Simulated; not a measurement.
**SnSiH8O: geometry relaxation (part 1 of 2)**

System: SnSiH8O.
Method: RKS B3LYP-D4/def2-SVP.

The input holds or restrains some coordinates. It belongs to a series of runs on one base structure; here: pulled along the bonds that form and break, towards end B. Figures and captions count atoms from 1; the log counts them from 0 in places.

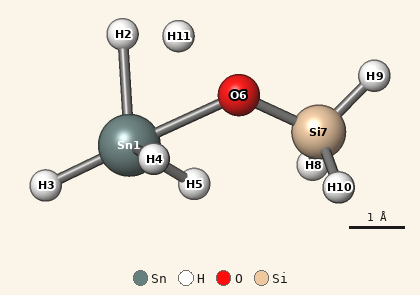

**Figure 1.** The starting structure (ball-and-stick view, seen on its broad side; atoms are numbered from 1 in the order of the input). Sticks mark near contacts. Bond lengths as drawn: H–Si 1.46 Å, H–Sn 1.74 to 2.09 Å, O–Si 1.68 Å and O–Sn 2.26 Å.

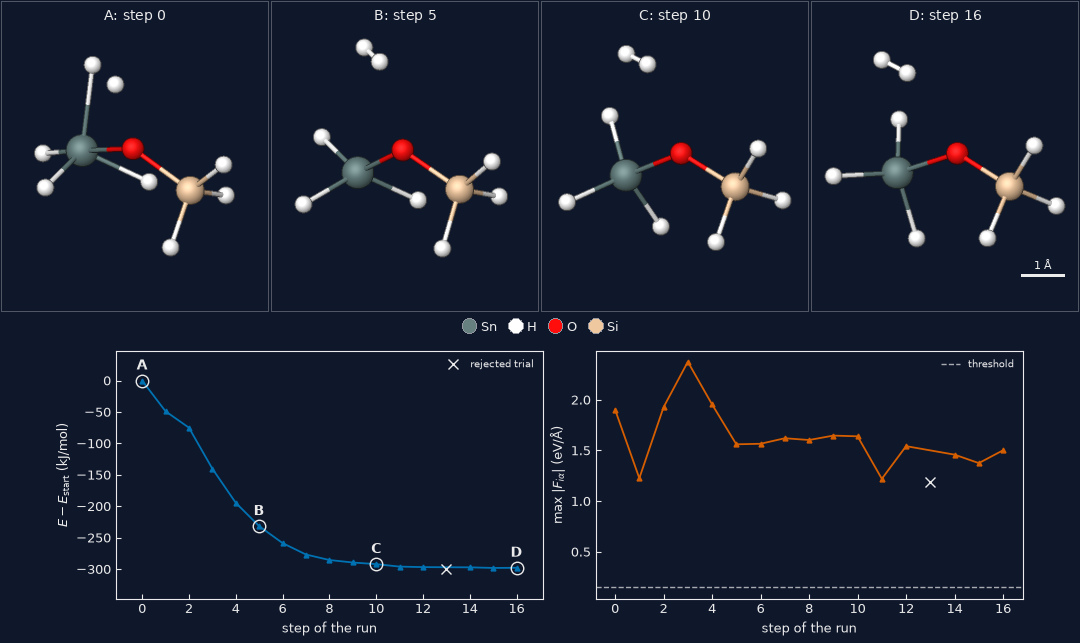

**Figure 2.** Frames of the restrained relaxation (ball-and-stick view, seen at a tilt) above the curves, on which the letters mark them (the first geometry is step 0 here and step 1 in the log).

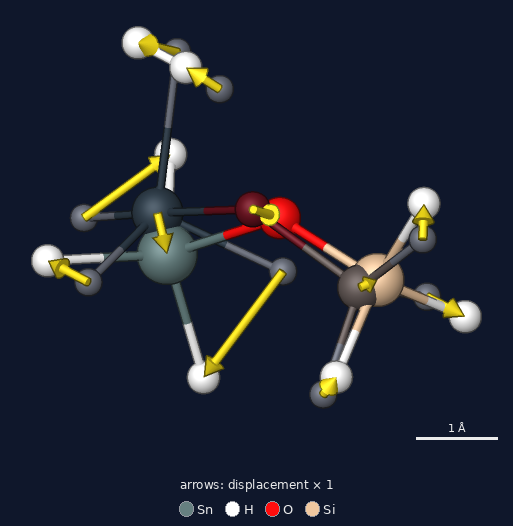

**Figure 3.** Start (faint) and end (solid) with the displacements as yellow arrows, at true length (ball-and-stick view, seen at a tilt). The two geometries are laid on each other by the best rigid fit. The energy falls by 297.9 kJ/mol in 16 geometry steps. Largest force component: 1.9 eV/Å at the start, 1.5 eV/Å at the end. The line search rejected the trial step at point 13 (counted from 0) and went back. The atom that moves furthest after the best rigid fit is H5 (1.69 Å). Largest moves by element: H 1.69 Å, O 0.68 Å, Sn 0.53 Å, Si 0.25 Å. Distances before and after: Sn1–H2 2.090 → 2.946 Å, H2–H11 1.074 → 0.718 Å, Sn1–O6 2.260 → 1.977 Å, Si7–H10 1.460 → 1.498 Å. New bonds form: H2–H11 (1.07 → 0.72 Å). Among the angles that change: H3–Sn1–O6 178.9° → 106.2°, H4–Sn1–O6 70.0° → 106.8°, H5–Sn1–O6 70.0° → 105.7°. (Atoms are counted from 1 in the order of the input.)

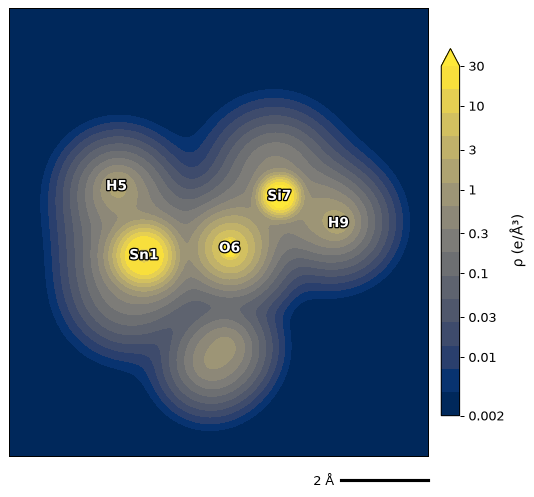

**Figure 4.** Electron density on the plane of atoms O6, Si7 and H9. Si–O (1.65 Å): ρ is about 1 e/Å³ halfway. Si–H (1.49 Å): ρ is about 0.77 e/Å³ halfway. Sn–H (1.72 Å): ρ at the midpoint is about 1.1 e/Å³, with its minimum of 0.72 e/Å³ about 1.1 Å from Sn.

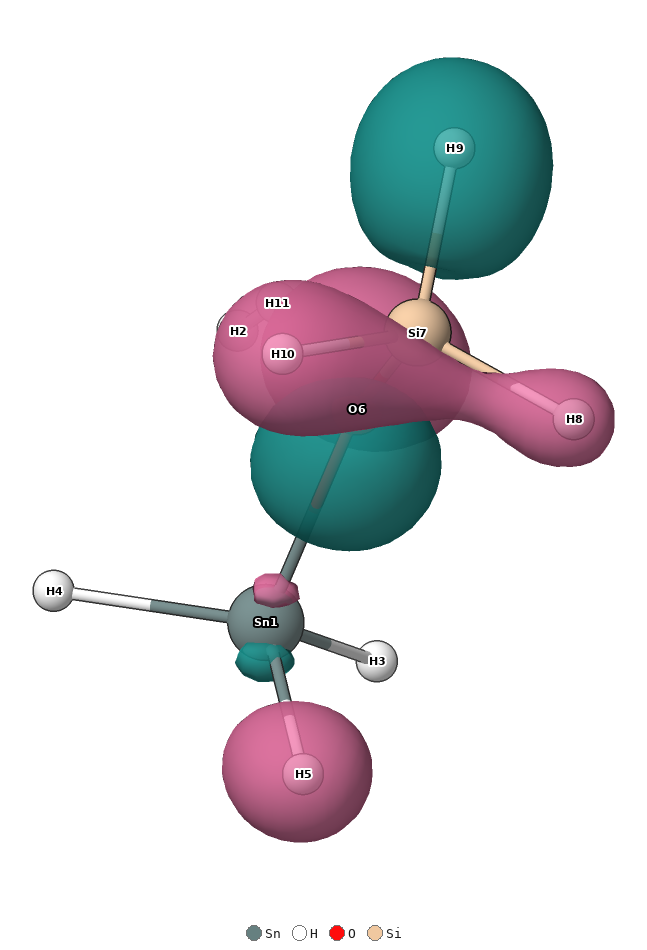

**Figure 5.** The HOMO−1 at ±0.15 Å⁻³ᐟ² (teal and pink are the two phases), seen at an oblique angle. Its weight (Hirshfeld) is mainly on O6 (45 %), Si7 (15 %) and H9 (15 %). Its energy is −8.09 eV.

The input that produced these results follows, with the program's output.

Input file
```yaml
crystal:
  periodic: [false, false, false]
  atoms:
    - { symbol: Sn, position_ang: [0.0, 0.0, 0.0] }
    - { symbol: H, position_ang: [0.0, 0.0, 2.09] }
    - { symbol: H, position_ang: [1.6408, 0.0, -0.5794] }
    - { symbol: H, position_ang: [-0.8195, 1.4198, -0.5794] }
    - { symbol: H, position_ang: [-0.8195, -1.4198, -0.5794] }
    - { symbol: O, position_ang: [-2.1447, 0.0, 0.7126] }
    - { symbol: Si, position_ang: [-3.3846, -0.9102, 0.0369] }
    - { symbol: H, position_ang: [-2.8837, -2.2382, -0.3052] }
    - { symbol: H, position_ang: [-4.4767, -1.0354, 0.9978] }
    - { symbol: H, position_ang: [-3.8726, -0.249, -1.1699] }
    - { symbol: H, position_ang: [-1.064, 0.0, 1.9402] }
basis:
  gaussian: { orbitals: def2-SVP }
hamiltonian:
  xc: b3lyp
  dispersion: d4
relax:
  f_tol: 0.15
  max_steps: 25
  restrain:
    - { distance: [0, 5], at: 1.96, k: 30.0 }
    - { distance: [10, 1], at: 0.66, k: 30.0 }
    - { distance: [0, 1], at: 2.94, k: 30.0 }
    - { distance: [10, 5], at: 2.21, k: 30.0 }
output:
  orbitals: {}
```

Launch command:
```bash
dft run input.yaml --threads 2 --pin off --max-ram 3072MiB --backend cpu --events-out ev --progress --plain --runs-dir out
```

Log
```
The last accepted step is kept in [file] (removed where the run ends without a failure and the disk answers)
Engine: dft, x86_64-unknown-linux-gnu
Functional definition: B3LYP
  parameter a0 = 0.2
  parameter ax = 0.72
  parameter ac = 0.81
  exchange = (1 - a0 - ax)*slater_x + ax*b88_x + a0*exact_x
  correlation = (1 - ac)*vwn_rpa_c + ac*lyp_c
1115 factors; integrals over basis functions are off by at most 5.1e-4 eV
mean field evaluation 1: about -15874.6959 eV, gradient 5.8e1 eV
mean field evaluation 2: about -15773.8724 eV, gradient 1.8e2 eV
mean field evaluation 4: about -15881.3261 eV, gradient 4.9e0 eV
mean field evaluation 8: about -15881.4209 eV, gradient 1.0e-1 eV
mean field -15881.42091270 eV, -583.6314537280 hartree, gradient 5.1e-5 eV, S^2 0.000000; 0 other end points of the search recorded, 0 dependent functions left out
the calculation of the forces begins
reference -15881.42121694 eV, -583.6314649086 hartree; 26, 26 occupied and 72, 72 virtual orbitals, 1115 factors
relax step   1: F+E_penalty+E_count = -15881.80712176 eV  Δ(F+E_penalty+E_count) = +0.000e0 eV  max|allowed force component| = 1.903e0 eV/Å  E_restraint = 19.71491501 eV  max|allowed force component, restraints' pulls added| = 2.442e1 eV/Å  Δτ_max = 0.0000 Å  (25 SCF iters, accepted)
  distance Sn 0 - O 5 = 2.2600 Å
  distance H 10 - H 1 = 1.0745 Å
  distance Sn 0 - H 1 = 2.0900 Å
  distance H 10 - O 5 = 1.6355 Å
these checks for a lower state are left out or cut short: starts, cluster_reference, orbital_swaps, neighbouring_geometries, increment
1115 factors; integrals over basis functions are off by at most 4.8e-4 eV
mean field evaluation 16: about -15881.2885 eV, gradient 1.5e1 eV
mean field -15881.93887869 eV, -583.6504886271 hartree, gradient 6.4e-6 eV, S^2 0.000000; 0 other end points of the search recorded, 0 dependent functions left out
[... from here on the field's lines of each further geometry are left out, up to the last ...]
relax step   2: F+E_penalty+E_count = -15882.31333748 eV  Δ(F+E_penalty+E_count) = -5.062e-1 eV  max|allowed force component| = 1.227e0 eV/Å  E_restraint = 7.08976788 eV  max|allowed force component, restraints' pulls added| = 1.374e1 eV/Å  Δτ_max = 0.1950 Å  (32 SCF iters, accepted)
relax step   3: F+E_penalty+E_count = -15882.58379004 eV  Δ(F+E_penalty+E_count) = -2.705e-1 eV  max|allowed force component| = 1.927e0 eV/Å  E_restraint = 1.11373364 eV  max|allowed force component, restraints' pulls added| = 6.336e0 eV/Å  Δτ_max = 0.1944 Å  (28 SCF iters, accepted)
relax step   4: F+E_penalty+E_count = -15883.25948236 eV  Δ(F+E_penalty+E_count) = -6.757e-1 eV  max|allowed force component| = 2.375e0 eV/Å  E_restraint = 0.09728526 eV  max|allowed force component, restraints' pulls added| = 1.194e0 eV/Å  Δτ_max = 0.1948 Å  (26 SCF iters, accepted)
relax step   5: F+E_penalty+E_count = -15883.82206648 eV  Δ(F+E_penalty+E_count) = -5.626e-1 eV  max|allowed force component| = 1.955e0 eV/Å  E_restraint = 0.07456718 eV  max|allowed force component, restraints' pulls added| = 7.469e-1 eV/Å  Δτ_max = 0.1949 Å  (28 SCF iters, accepted)
relax step   6: F+E_penalty+E_count = -15884.20740424 eV  Δ(F+E_penalty+E_count) = -3.853e-1 eV  max|allowed force component| = 1.561e0 eV/Å  E_restraint = 0.08065644 eV  max|allowed force component, restraints' pulls added| = 5.971e-1 eV/Å  Δτ_max = 0.1907 Å  (26 SCF iters, accepted)
relax step   7: F+E_penalty+E_count = -15884.48643215 eV  Δ(F+E_penalty+E_count) = -2.790e-1 eV  max|allowed force component| = 1.566e0 eV/Å  E_restraint = 0.07290862 eV  max|allowed force component, restraints' pulls added| = 4.306e-1 eV/Å  Δτ_max = 0.2000 Å  (23 SCF iters, accepted)
relax step   8: F+E_penalty+E_count = -15884.67511459 eV  Δ(F+E_penalty+E_count) = -1.887e-1 eV  max|allowed force component| = 1.621e0 eV/Å  E_restraint = 0.06670339 eV  max|allowed force component, restraints' pulls added| = 2.839e-1 eV/Å  Δτ_max = 0.1950 Å  (23 SCF iters, accepted)
relax step   9: F+E_penalty+E_count = -15884.76607722 eV  Δ(F+E_penalty+E_count) = -9.096e-2 eV  max|allowed force component| = 1.603e0 eV/Å  E_restraint = 0.06529173 eV  max|allowed force component, restraints' pulls added| = 2.581e-1 eV/Å  Δτ_max = 0.1949 Å  (22 SCF iters, accepted)
relax step  10: F+E_penalty+E_count = -15884.80695153 eV  Δ(F+E_penalty+E_count) = -4.087e-2 eV  max|allowed force component| = 1.647e0 eV/Å  E_restraint = 0.06338991 eV  max|allowed force component, restraints' pulls added| = 1.551e-1 eV/Å  Δτ_max = 0.2000 Å  (26 SCF iters, accepted)
relax step  11: F+E_penalty+E_count = -15884.83397532 eV  Δ(F+E_penalty+E_count) = -2.702e-2 eV  max|allowed force component| = 1.640e0 eV/Å  E_restraint = 0.06153609 eV  max|allowed force component, restraints' pulls added| = 1.825e-1 eV/Å  Δτ_max = 0.1999 Å  (26 SCF iters, accepted)
relax step  12: F+E_penalty+E_count = -15884.87460731 eV  Δ(F+E_penalty+E_count) = -4.063e-2 eV  max|allowed force component| = 1.220e0 eV/Å  E_restraint = 0.09449950 eV  max|allowed force component, restraints' pulls added| = 7.010e-1 eV/Å  Δτ_max = 0.1950 Å  (25 SCF iters, accepted)
relax step  13: F+E_penalty+E_count = -15884.88301762 eV  Δ(F+E_penalty+E_count) = -8.410e-3 eV  max|allowed force component| = 1.543e0 eV/Å  E_restraint = 0.05881925 eV  max|allowed force component, restraints' pulls added| = 8.405e-2 eV/Å  Δτ_max = 0.2000 Å  (24 SCF iters, accepted)
relax step  14: F+E_penalty+E_count = -15884.90606060 eV  Δ(F+E_penalty+E_count) = -2.304e-2 eV  max|allowed force component| = 1.190e0 eV/Å  E_restraint = 0.08876324 eV  max|allowed force component, restraints' pulls added| = 7.049e-1 eV/Å  Δτ_max = 0.1951 Å  (25 SCF iters, rejected (line search))
relax step  15: F+E_penalty+E_count = -15884.88685624 eV  Δ(F+E_penalty+E_count) = -3.839e-3 eV  max|allowed force component| = 1.459e0 eV/Å  E_restraint = 0.05733851 eV  max|allowed force component, restraints' pulls added| = 2.080e-1 eV/Å  Δτ_max = 0.0954 Å  (23 SCF iters, accepted)
relax step  16: F+E_penalty+E_count = -15884.89666669 eV  Δ(F+E_penalty+E_count) = -9.810e-3 eV  max|allowed force component| = 1.375e0 eV/Å  E_restraint = 0.06267940 eV  max|allowed force component, restraints' pulls added| = 2.298e-1 eV/Å  Δτ_max = 0.0972 Å  (22 SCF iters, accepted)
the calculation of the forces begins
reference -15884.55146720 eV, -583.7464994839 hartree; 26, 26 occupied and 72, 72 virtual orbitals, 1115 factors
relax step  17: F+E_penalty+E_count = -15884.89448102 eV  Δ(F+E_penalty+E_count) = +2.186e-3 eV  max|allowed force component| = 1.502e0 eV/Å  E_restraint = 0.05642581 eV  max|allowed force component, restraints' pulls added| = 5.612e-3 eV/Å  Δτ_max = 0.0476 Å  (23 SCF iters, accepted)
  distance Sn 0 - O 5 = 1.9772 Å
  distance H 10 - H 1 = 0.7184 Å
  distance Sn 0 - H 1 = 2.9459 Å
  distance H 10 - O 5 = 2.2142 Å
1115 factors; integrals over basis functions are off by at most 5.8e-4 eV
mean field evaluation 128: about -15884.5512 eV, gradient 2.4e-3 eV
mean field -15884.55115939 eV, -583.7464881722 hartree, gradient 6.0e-5 eV, S^2 0.000000; 1 other end points of the search recorded, 0 dependent functions left out
the calculation of the forces begins
reference -15884.55146720 eV, -583.7464994839 hartree; 26, 26 occupied and 72, 72 virtual orbitals, 1115 factors
Total energy: -15884.89478883 eV, -583.7591163210 hartree
Atom 0 at    -0.222492    -0.130894    -0.490873 Å, force     0.431710     0.055606    -0.420066 eV/Å
Atom 1 at    -0.273437     0.857659     2.283756 Å, force     1.502122     0.900115     0.486028 eV/Å
Atom 2 at     1.062378    -0.826268     0.399742 Å, force     0.000987    -0.004583    -0.002406 eV/Å
Atom 3 at    -0.142694     1.578472    -0.584827 Å, force     0.005583    -0.001796     0.001071 eV/Å
Atom 4 at    -0.397968    -0.853598    -2.043613 Å, force     0.001181     0.003565    -0.000837 eV/Å
Atom 5 at    -1.878735    -0.571369     0.495096 Å, force    -0.493794    -0.177746     0.160559 eV/Å
Atom 6 at    -3.403619    -1.120856     0.161191 Å, force     0.003417     0.000895     0.000453 eV/Å
Atom 7 at    -3.385936    -2.533087    -0.333426 Å, force     0.000754    -0.000569    -0.000389 eV/Å
Atom 8 at    -4.216982    -1.063045     1.409490 Å, force    -0.000141    -0.002495     0.001265 eV/Å
Atom 9 at    -4.073953    -0.284760    -0.884865 Å, force    -0.001715    -0.000473     0.000955 eV/Å
Atom 10 at    -0.891062     0.514944     2.152528 Å, force    -1.450105    -0.772520    -0.226634 eV/Å
Dipole moment:     0.311775     0.081512    -0.203430 e Å
```

Trajectory as extended XYZ (Å, eV, eV/Å), 17 frames, from step=1 to step=17
```
11
Properties=species:S:1:pos:R:3:forces:R:3 step=1 energy=-15881.80712
Sn    0.0000    0.0000    0.0000   -1.7517   0.1323  -1.6385
H     0.0000    0.0000    2.0900   -1.6338   0.0468  -0.3749
H     1.6408    0.0000   -0.5794    0.3103  -0.0151   0.8309
H    -0.8195    1.4198   -0.5794    0.9462   0.1926  -0.1478
H    -0.8195   -1.4198   -0.5794    1.0810  -0.3060  -0.2564
O    -2.1447    0.0000    0.7126   -0.1098  -0.2503   1.9031
Si   -3.3846   -0.9102    0.0369    1.1908   1.0308   1.1654
H    -2.8837   -2.2382   -0.3052    0.0841  -0.7467  -0.2763
H    -4.4767   -1.0354    0.9978   -0.5745  -0.1405   0.3324
H    -3.8726   -0.2490   -1.1699   -0.2654   0.2284  -0.6043
H    -1.0640    0.0000    1.9402    0.7229  -0.1723  -0.9336
```

Run time: the B3LYP-D4/def2-SVP relaxation behind this (11 atoms in its input) needed 2.8 min (wall time) on 2 threads of Intel Xeon at 2.5 GHz (Skylake/Cascade Lake), with a peak memory of 0.23 GiB. The host was shared, so the time is rough. The program was a development build.
